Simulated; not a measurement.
# Atomic motion in the optical modes of SnCl₂

SnCl₂, trigonal, space group P3̄m1 (No. 164); a = 4.204 Å and c = 6.187 Å. Drawn is one of the zone-centre modes. The arrows give direction and relative size of each atom's displacement. Modes computed with PBEsol by linear response, at the computed lattice constants.

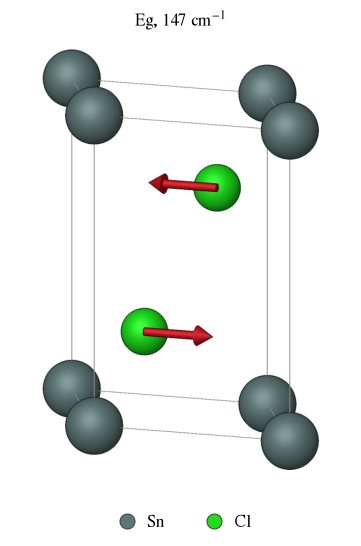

The Eg mode at 147 cm⁻¹ is twofold, so the motion can also point elsewhere; in it the Sn atom stays at rest and the Cl atoms move. It is seen in Raman scattering.

Away from the zone centre this structure has imaginary frequencies with PBEsol, so it isn't stable at this level.

The structure was drawn up for calculations; no measured crystal of this kind stands behind it. Its layers are held together partly by dispersion forces, which PBEsol leaves out, so spacings and soft modes between them are uncertain.

The run (DFPT phonons and Raman tensors, PBEsol, SnCl2, 3 atoms, k-mesh 9×9×4, cutoff 420 eV) took 4.9 min on 4 threads of Arm Neoverse V2, shared host.
